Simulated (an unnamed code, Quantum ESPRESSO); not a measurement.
# Band line-up of the Si/ZnS(110) superlattice, 5 + 5 layers, a = 5.351 Å, part 3 of 7

Aim: valence and conduction offsets of the Si/ZnS(110) superlattice, 5 + 5 layers, a = 5.351 Å from the line-up of mean potentials.

Quantum ESPRESSO 7.5; plane-wave DFT, LDA, GBRV ultrasoft pseudopotentials; cross-check by the unnamed code with PAW datasets.

So far. Step 3 (SCF with pw.x of bulk Si): The run needed 7 iterations to bring the estimated error under 1e-07 Ry.

### 7. Ground state of bulk ZnS

System of this step: ZnS, zinc blende at a = 5.351 Å. It takes space group F-43m (No. 216, cubic). Conventional cell: a = 5.351 Å, b = 5.351 Å, c = 5.351 Å, α = 90.00°, β = 90.00°, γ = 90.00°. Zn has 4 S at 2.32 Å nearest. Nearest to S lie 4 Zn at 2.32 Å. Farther neighbours and most contacts between anions are not listed.

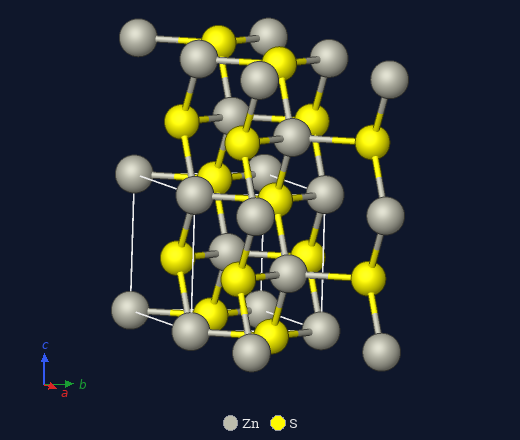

The cell of this step (zinc light grey, sulfur yellow). 2×1×2 cells are drawn. Some periodic images of atoms are drawn too.

Input file b.in:

```
&control
  prefix = 'b'
  outdir = './out'
  pseudo_dir = './pseudo'
  calculation = 'scf'
  tprnfor = .true.
/
&system
  ibrav = 0
  nat = 4
  ntyp = 2
  ecutwfc = 40
  ecutrho = 200
  occupations = 'smearing'
  smearing = 'fd'
  degauss = 0.002
/
&electrons
  conv_thr = 1e-07
  mixing_beta = 0.5
  electron_maxstep = 120
/
ATOMIC_SPECIES
  Zn  65.3800  zn_lda_v1.uspp.F.UPF
  S   32.0600  s_lda_v1.4.uspp.F.UPF
CELL_PARAMETERS angstrom
  5.35100000000000 0.00000000000000 0.00000000000000
  0.00000000000000 3.78372838612922 0.00000000000000
  0.00000000000000 0.00000000000000 3.78372838612922
ATOMIC_POSITIONS crystal
  Zn  0.000000000000 0.000000000000 0.000000000000
  S   0.250000000000 0.500000000000 0.000000000000
  Zn  0.500000000000 0.500000000000 0.500000000000
  S   0.750000000000 0.000000000000 0.500000000000
K_POINTS automatic
  6 8 8 0 0 0
```

Run with:

```bash
$ OMP_NUM_THREADS=1 mpirun -n 4 pw.x -nk 4 -in b.in > b.out
```

The program printed:

```text
[banner, memory and clock lines left out]
Program PWSCF v.7.5 starts

          URL

     Found identity + ( -0.5000 -0.5000 -0.5000) symmetry
     This is a supercell, fractional translations are disabled
     Message from routine setup:
     using ibrav=0 with symmetry is DISCOURAGED, use correct ibrav instead

     G-vector sticks info

     bravais-lattice index     =            0
     lattice parameter (alat)  =      10.1119  a.u.
     unit-cell volume          =     516.9773 (a.u.)^3
     number of atoms/cell      =            4
     number of atomic types    =            2
     number of electrons       =        52.00
     number of Kohn-Sham states=           31
     kinetic-energy cutoff     =      40.0000  Ry
     charge density cutoff     =     200.0000  Ry
     scf convergence threshold =      1.0E-07
     mixing beta               =       0.5000
     number of iterations used =            8  plain     mixing
     Exchange-correlation=  SLA  PZ   NOGX NOGC
                           (   1   1   0   0   0   0   0)

     celldm(1)=  10.111924  celldm(2)=   0.000000  celldm(3)=   0.000000
     celldm(4)=   0.000000  celldm(5)=   0.000000  celldm(6)=   0.000000

     crystal axes: (cart. coord. in units of alat)
               a(1) = (   1.000000   0.000000   0.000000 )
               a(2) = (   0.000000   0.707107   0.000000 )
               a(3) = (   0.000000   0.000000   0.707107 )

     reciprocal axes: (cart. coord. in units 2 pi/alat)
               b(1) = (  1.000000  0.000000  0.000000 )
               b(2) = (  0.000000  1.414214  0.000000 )
               b(3) = (  0.000000  0.000000  1.414214 )

     PseudoPot. # 1 for Zn read from file:
     ./pseudo/zn_lda_v1.uspp.F.UPF
     Pseudo is Ultrasoft, Zval = 20.0
     Generated by new atomic code, or converted to UPF format
     Using radial grid of  943 points,  6 beta functions with:
                l(1) =   0
                l(2) =   0
                l(3) =   1
                l(4) =   1
                l(5) =   2
                l(6) =   2
     Q(r) pseudized with  8 coefficients,  rinner =    1.100   1.100   1.100
                                                       1.100   1.100

     PseudoPot. # 2 for S  read from file:
     ./pseudo/s_lda_v1.4.uspp.F.UPF
     Pseudo is Ultrasoft + core correction, Zval =  6.0
     Generated by new atomic code, or converted to UPF format
     Using radial grid of  907 points,  6 beta functions with:
                l(1) =   0
                l(2) =   0
                l(3) =   1
                l(4) =   1
                l(5) =   2
                l(6) =   2
     Q(r) pseudized with  8 coefficients,  rinner =    1.300   1.300   1.300
                                                       1.300   1.300

     atomic species   valence    mass     pseudopotential
     Zn               20.00    65.38000     Zn( 1.00)
     S                 6.00    32.06000     S ( 1.00)

      8 Sym. Ops. (no inversion) found

   Cartesian axes

     site n.     atom                  positions (alat units)
         1        Zn     tau(   1) = (   0.0000000   0.0000000   0.0000000  )
         2        S      tau(   2) = (   0.2500000   0.3535534   0.0000000  )
         3        Zn     tau(   3) = (   0.5000000   0.3535534   0.3535534  )
         4        S      tau(   4) = (   0.7500000   0.0000000   0.3535534  )

     number of k points=    60  Fermi-Dirac smearing, width (Ry)=  0.0020
                       cart. coord. in units 2pi/alat
        k(    1) = (   0.0000000   0.0000000   0.0000000), wk =   0.0052083
        k(    2) = (   0.0000000   0.0000000   0.1767767), wk =   0.0208333
        k(    3) = (   0.0000000   0.0000000   0.3535534), wk =   0.0208333
        k(    4) = (   0.0000000   0.0000000   0.5303301), wk =   0.0208333
        k(    5) = (   0.0000000   0.0000000  -0.7071068), wk =   0.0104167
        k(    6) = (   0.0000000   0.1767767   0.1767767), wk =   0.0208333
        k(    7) = (   0.0000000   0.1767767   0.3535534), wk =   0.0416667
        k(    8) = (   0.0000000   0.1767767   0.5303301), wk =   0.0416667
        k(    9) = (   0.0000000   0.1767767  -0.7071068), wk =   0.0208333
        k(   10) = (   0.0000000   0.3535534   0.3535534), wk =   0.0208333
        k(   11) = (   0.0000000   0.3535534   0.5303301), wk =   0.0416667
        k(   12) = (   0.0000000   0.3535534  -0.7071068), wk =   0.0208333
        k(   13) = (   0.0000000   0.5303301   0.5303301), wk =   0.0208333
        k(   14) = (   0.0000000   0.5303301  -0.7071068), wk =   0.0208333
        k(   15) = (   0.0000000  -0.7071068  -0.7071068), wk =   0.0052083
        k(   16) = (   0.1666667   0.0000000   0.0000000), wk =   0.0104167
        k(   17) = (   0.1666667   0.0000000   0.1767767), wk =   0.0416667
        k(   18) = (   0.1666667   0.0000000   0.3535534), wk =   0.0416667
        k(   19) = (   0.1666667   0.0000000   0.5303301), wk =   0.0416667
        k(   20) = (   0.1666667   0.0000000  -0.7071068), wk =   0.0208333
        k(   21) = (   0.1666667   0.1767767   0.1767767), wk =   0.0416667
        k(   22) = (   0.1666667   0.1767767   0.3535534), wk =   0.0833333
        k(   23) = (   0.1666667   0.1767767   0.5303301), wk =   0.0833333
        k(   24) = (   0.1666667   0.1767767  -0.7071068), wk =   0.0416667
        k(   25) = (   0.1666667   0.3535534   0.3535534), wk =   0.0416667
        k(   26) = (   0.1666667   0.3535534   0.5303301), wk =   0.0833333
        k(   27) = (   0.1666667   0.3535534  -0.7071068), wk =   0.0416667
        k(   28) = (   0.1666667   0.5303301   0.5303301), wk =   0.0416667
        k(   29) = (   0.1666667   0.5303301  -0.7071068), wk =   0.0416667
        k(   30) = (   0.1666667  -0.7071068  -0.7071068), wk =   0.0104167
        k(   31) = (   0.3333333   0.0000000   0.0000000), wk =   0.0104167
        k(   32) = (   0.3333333   0.0000000   0.1767767), wk =   0.0416667
        k(   33) = (   0.3333333   0.0000000   0.3535534), wk =   0.0416667
        k(   34) = (   0.3333333   0.0000000   0.5303301), wk =   0.0416667
        k(   35) = (   0.3333333   0.0000000  -0.7071068), wk =   0.0208333
        k(   36) = (   0.3333333   0.1767767   0.1767767), wk =   0.0416667
        k(   37) = (   0.3333333   0.1767767   0.3535534), wk =   0.0833333
        k(   38) = (   0.3333333   0.1767767   0.5303301), wk =   0.0833333
        k(   39) = (   0.3333333   0.1767767  -0.7071068), wk =   0.0416667
        k(   40) = (   0.3333333   0.3535534   0.3535534), wk =   0.0416667
        k(   41) = (   0.3333333   0.3535534   0.5303301), wk =   0.0833333
[...]
5.3740   5.4889  11.2490  11.5651  12.6378  13.2505  13.8684

          k = 0.3333 0.3536-0.7071 (  2208 PWs)   bands (ev):

  -117.3270-117.3267 -71.9598 -71.9598 -71.9598 -71.9595 -71.9595 -71.9595
    -5.2780  -5.2780   0.3940   0.3940   0.5126   0.5127   0.6820   0.6820
     0.8521   0.8522   1.0348   1.0348   1.9805   1.9805   4.3561   4.3562
     5.2798   5.2799  11.1970  11.1970  12.9242  12.9242  14.7380

          k = 0.3333 0.5303 0.5303 (  2218 PWs)   bands (ev):

  -117.3270-117.3267 -71.9598 -71.9598 -71.9598 -71.9595 -71.9595 -71.9595
    -5.2656  -5.1458   0.3815   0.3898   0.5147   0.5687   0.6455   0.7290
     0.8363   0.8496   0.9612   1.1776   2.0332   2.4822   3.5227   4.1232
     4.8928   5.0582  11.0393  11.8544  12.1905  13.1519  14.0375

          k = 0.3333 0.5303-0.7071 (  2212 PWs)   bands (ev):

  -117.3270-117.3267 -71.9598 -71.9598 -71.9598 -71.9595 -71.9595 -71.9595
    -5.1491  -5.1491   0.3820   0.3820   0.5682   0.5683   0.6898   0.6900
     0.8439   0.8440   1.1311   1.1311   2.1225   2.1226   3.8527   3.8527
     4.7063   4.7063  11.3022  11.3022  12.5800  12.5801  14.9265

          k = 0.3333-0.7071-0.7071 (  2196 PWs)   bands (ev):

  -117.3270-117.3267 -71.9598 -71.9598 -71.9598 -71.9595 -71.9595 -71.9595
    -5.0932  -5.0932   0.3766   0.3767   0.5997   0.5997   0.6909   0.6911
     0.8384   0.8386   1.2009   1.2009   2.0779   2.0780   4.0782   4.0782
     4.1262   4.1262  11.5194  11.5194  12.1327  12.1328  15.7784

          k =-0.5000 0.0000 0.0000 (  2188 PWs)   bands (ev):

  -117.3271-117.3267 -71.9598 -71.9598 -71.9598 -71.9595 -71.9595 -71.9595
    -5.8411  -5.8411   0.2306   0.2307   0.4469   0.4469   0.4471   0.4471
     0.7697   0.7699   0.8552   0.8556   4.2102   4.2103   5.5697   5.5697
     5.5698   5.5698  11.1316  11.1316  11.3618  11.3619  15.3048

          k =-0.5000 0.0000 0.1768 (  2184 PWs)   bands (ev):

  -117.3271-117.3267 -71.9598 -71.9598 -71.9598 -71.9595 -71.9595 -71.9594
    -5.7871  -5.7871   0.2673   0.2674   0.4423   0.4425   0.4477   0.4480
     0.7832   0.7834   0.8535   0.8538   3.7971   3.7972   5.5635   5.5635
     5.6242   5.6243  11.1974  11.1974  11.8872  11.8873  14.3725

          k =-0.5000 0.0000 0.3536 (  2210 PWs)   bands (ev):

  -117.3271-117.3267 -71.9598 -71.9598 -71.9598 -71.9595 -71.9595 -71.9594
    -5.6505  -5.6505   0.3609   0.3610   0.4307   0.4309   0.4801   0.4803
     0.8151   0.8152   0.8500   0.8503   2.8583   2.8583   5.6775   5.6775
     5.7611   5.7611  10.8511  10.8512  13.0008  13.0009  14.3048

          k =-0.5000 0.0000 0.5303 (  2230 PWs)   bands (ev):

  -117.3271-117.3267 -71.9598 -71.9598 -71.9598 -71.9595 -71.9595 -71.9594
    -5.5036  -5.5036   0.4062   0.4063   0.4186   0.4188   0.6842   0.6843
     0.8476   0.8478   0.8493   0.8495   1.9093   1.9093   5.8699   5.8699
     5.9065   5.9065  10.2971  10.2971  13.4349  13.4350  13.8532

          k =-0.5000 0.0000-0.7071 (  2208 PWs)   bands (ev):

  -117.3270-117.3267 -71.9598 -71.9598 -71.9598 -71.9595 -71.9595 -71.9594
    -5.4392  -5.4392   0.4134   0.4134   0.4136   0.4136   0.8468   0.8469
     0.8471   0.8471   1.0272   1.0273   1.3094   1.3094   5.9696   5.9697
     5.9697   5.9697  10.0319  10.0319  13.6314  13.6314  13.6314

          k =-0.5000 0.1768 0.1768 (  2192 PWs)   bands (ev):

  -117.3271-117.3267 -71.9598 -71.9598 -71.9598 -71.9595 -71.9595 -71.9594
    -5.7340  -5.7340   0.3056   0.3058   0.4308   0.4309   0.4585   0.4586
     0.7889   0.7891   0.8555   0.8557   3.6090   3.6091   5.0617   5.0617
     5.9279   5.9279  11.5884  11.5884  12.0813  12.0813  13.8836

          k =-0.5000 0.1768 0.3536 (  2204 PWs)   bands (ev):

  -117.3271-117.3267 -71.9598 -71.9598 -71.9598 -71.9595 -71.9595 -71.9594
    -5.5995  -5.5995   0.3959   0.3960   0.4261   0.4263   0.4946   0.4947
     0.8032   0.8034   0.8628   0.8630   2.8810   2.8810   4.9284   4.9284
     6.0255   6.0255  11.3064  11.3065  13.0894  13.0896  13.9018

          k =-0.5000 0.1768 0.5303 (  2222 PWs)   bands (ev):

  -117.3270-117.3267 -71.9598 -71.9598 -71.9598 -71.9595 -71.9595 -71.9594
    -5.4550  -5.4550   0.4145   0.4146   0.4349   0.4349   0.6864   0.6865
     0.8236   0.8238   0.8880   0.8881   1.9873   1.9874   5.1699   5.1699
     5.9487   5.9487  10.8299  10.8299  13.2204  13.2205  14.0350

          k =-0.5000 0.1768-0.7071 (  2204 PWs)   bands (ev):

  -117.3270-117.3267 -71.9598 -71.9598 -71.9598 -71.9595 -71.9595 -71.9594
    -5.3919  -5.3919   0.4150   0.4152   0.4366   0.4367   0.7928   0.7930
     0.8436   0.8438   1.0626   1.0627   1.4358   1.4359   5.3925   5.3925
     5.8074   5.8075  10.6363  10.6363  13.1497  13.1498  14.0022

          k =-0.5000 0.3536 0.3536 (  2234 PWs)   bands (ev):

  -117.3271-117.3267 -71.9598 -71.9598 -71.9598 -71.9595 -71.9595 -71.9594
    -5.4706  -5.4706   0.4187   0.4188   0.4592   0.4592   0.5691   0.5691
     0.7973   0.7976   0.8798   0.8799   2.7536   2.7536   4.2040   4.2040
     5.9281   5.9281  11.6228  11.6228  13.4010  13.4011  14.0130

          k =-0.5000 0.3536 0.5303 (  2204 PWs)   bands (ev):

  -117.3270-117.3267 -71.9598 -71.9598 -71.9598 -71.9595 -71.9595 -71.9595
    -5.3329  -5.3329   0.4219   0.4220   0.4786   0.4787   0.7077   0.7077
     0.8203   0.8206   0.9410   0.9410   2.1698   2.1698   4.1995   4.1995
     5.5906   5.5906  11.5920  11.5920  12.9797  12.9797  14.4177

          k =-0.5000 0.3536-0.7071 (  2216 PWs)   bands (ev):

  -117.3270-117.3267 -71.9598 -71.9598 -71.9598 -71.9595 -71.9595 -71.9594
    -5.2728  -5.2728   0.4231   0.4231   0.4855   0.4856   0.7506   0.7506
     0.8274   0.8276   1.1055   1.1055   1.7484   1.7484   4.3921   4.3922
     5.3313   5.3313  11.6590  11.6590  12.6246  12.6246  14.6105

          k =-0.5000 0.5303 0.5303 (  2204 PWs)   bands (ev):

  -117.3270-117.3267 -71.9598 -71.9598 -71.9598 -71.9595 -71.9595 -71.9595
    -5.2029  -5.2028   0.4278   0.4278   0.5185   0.5186   0.7419   0.7419
     0.8081   0.8083   1.0658   1.0658   2.1925   2.1926   3.6992   3.6992
     5.0203   5.0204  11.9641  11.9641  13.0866  13.0866  14.0353

          k =-0.5000 0.5303-0.7071 (  2224 PWs)   bands (ev):

  -117.3270-117.3267 -71.9598 -71.9598 -71.9598 -71.9595 -71.9595 -71.9594
    -5.1464  -5.1464   0.4271   0.4271   0.5429   0.5429   0.7608   0.7609
     0.7867   0.7869   1.1849   1.1849   2.0309   2.0310   3.7720   3.7720
     4.6393   4.6393  12.2416  12.2416  12.7733  12.7733  14.2735

          k =-0.5000-0.7071-0.7071 (  2248 PWs)   bands (ev):

  -117.3270-117.3267 -71.9598 -71.9598 -71.9598 -71.9595 -71.9595 -71.9594
    -5.0916  -5.0916   0.4246   0.4247   0.5862   0.5862   0.7493   0.7496
     0.7732   0.7733   1.2530   1.2530   2.0658   2.0659   3.9390   3.9390
     4.0028   4.0029  12.4077  12.4077  12.9091  12.9091  14.6127

     the Fermi energy is     7.4621 ev

!    total energy              =    -970.90053372 Ry
     estimated scf accuracy    <       0.00000005 Ry
     smearing contrib. (-TS)   =      -0.00000000 Ry
     internal energy E=F+TS    =    -970.90053372 Ry

     The total energy is F=E-TS. E is the sum of the following terms:
     one-electron contribution =    -902.08066045 Ry
     hartree contribution      =     464.62049163 Ry
     xc contribution           =     -99.99873887 Ry
     ewald contribution        =    -433.44162603 Ry

     convergence has been achieved in   8 iterations

     Forces acting on atoms (cartesian axes, Ry/au):

     atom    1 type  1   force =     0.00000000    0.00000000    0.00000000
     atom    2 type  2   force =     0.00000278    0.00000000    0.00000000
     atom    3 type  1   force =     0.00000000    0.00000000    0.00000000
     atom    4 type  2   force =    -0.00000278    0.00000000    0.00000000

     Total force =     0.000004     Total SCF correction =     0.000051
     SCF correction compared to forces is large: reduce conv_thr to get better values

     XML data file, charge density, pseudopotentials, collected wavefunctions

```

This step gave:

```
free energy  : -13209.7747 eV
Fermi energy : 7.462 eV
```

(Continued in part 4 of 7.)

[Logs are printed without paths, hosts, clocks, repeated set-up lines and the standing remarks that a program may print on its own settings, such as how far it seeks lower states.]

[Hosts, paths, dates, database ids (printed as entryN), source tags and the programs' standing remarks are cut or masked in the printed files.]

[Maps of the electrostatic potential energy from the unnamed code leave out the sawtooth potential of an applied field or a dipole correction, so their vacuum need not be flat; planar profiles and work functions include it.]
